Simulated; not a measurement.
**Molecular dynamics, with input and output: C6H14FIn**

C6H14FIn, SMILES C[CH](C)[In]([F])[CH](C)C, set up with RKS PBE, rpa/def2-SVP.

The geometry comes from this level: PBE0-D4/def2-TZVP.

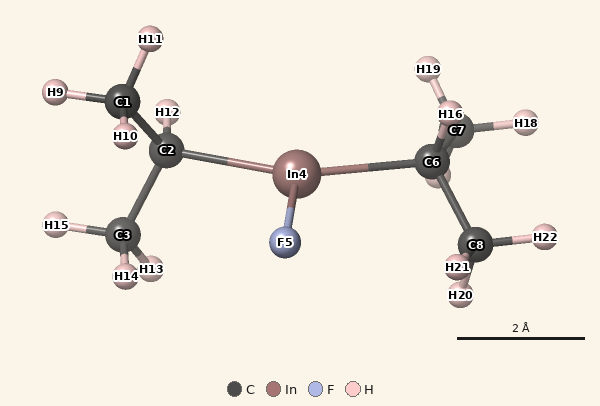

Figure 1. The input geometry (ball-and-stick view, seen at a tilt; atoms are numbered from 1 in the order of the input). Sticks mark near contacts.

## The input
```yaml
crystal:
  periodic: [false, false, false]
  atoms:
    - {symbol: C, position_ang: [1.447507, 2.399539, -1.326171]}
    - {symbol: C, position_ang: [1.642277, 1.201714, -0.406508]}
    - {symbol: C, position_ang: [2.746474, 0.284033, -0.913911]}
    - {symbol: In, position_ang: [-0.209435, 0.084449, -0.301231]}
    - {symbol: F, position_ang: [-0.525653, -0.453354, -2.196016]}
    - {symbol: C, position_ang: [-1.880767, -0.738454, 0.801798]}
    - {symbol: C, position_ang: [-1.687631, -0.744373, 2.310098]}
    - {symbol: C, position_ang: [-2.217682, -2.117745, 0.252745]}
    - {symbol: H, position_ang: [2.391383, 2.947310, -1.443931]}
    - {symbol: H, position_ang: [1.126210, 2.088342, -2.323804]}
    - {symbol: H, position_ang: [0.708392, 3.108816, -0.943038]}
    - {symbol: H, position_ang: [1.887174, 1.548074, 0.601432]}
    - {symbol: H, position_ang: [2.952001, -0.545115, -0.230939]}
    - {symbol: H, position_ang: [2.495451, -0.140681, -1.889641]}
    - {symbol: H, position_ang: [3.682692, 0.844257, -1.034143]}
    - {symbol: H, position_ang: [-2.699686, -0.053813, 0.550588]}
    - {symbol: H, position_ang: [-0.854729, -1.387197, 2.610711]}
    - {symbol: H, position_ang: [-2.583137, -1.131879, 2.812116]}
    - {symbol: H, position_ang: [-1.494569, 0.253294, 2.712802]}
    - {symbol: H, position_ang: [-1.435931, -2.846969, 0.487475]}
    - {symbol: H, position_ang: [-2.343924, -2.107681, -0.831479]}
    - {symbol: H, position_ang: [-3.146395, -2.492557, 0.701055]}
basis:
  gaussian: {orbitals: def2-SVP}
hamiltonian: {xc: {name: PBE}}
correlation: {method: rpa}
md: {timestep: 2 fs, n_steps: 30, ensemble: nvt_nose_hoover, temperature: 1500, initial_velocities: maxwell_boltzmann, seed: 851}
```

Launched with:
```bash
dft run in.yaml --threads 4 --pin off --events-out ev --progress --plain --max-ram 46080MiB --backend cuda --devices 0, --max-vram 37GiB
```

## What the program printed
```
Error: forces are implemented only for Hartree–Fock and Kohn–Sham states of molecules, for MP2, coupled cluster and FCI on these and for active spaces without a correction or with SC-NEVPT2: ask for no forces
```

## Outcome

| quantity | value |
| --- | --- |
| outcome | refused by the program |
| hardware | 4 CPU threads, shared host |

## What went wrong

The program refused the input: “forces are implemented only for Hartree–Fock and Kohn–Sham states of molecules, for MP2, coupled cluster and FCI on these and for active spaces without a correction or with SC-NEVPT2: ask for no forces”

The run behind this (22 atoms in its input) lasted 0.05 s of wall time on one NVIDIA H100 GPU, with 4 threads of AMD EPYC 7R13. The machine and GPU were shared with other jobs. The program was a development build.
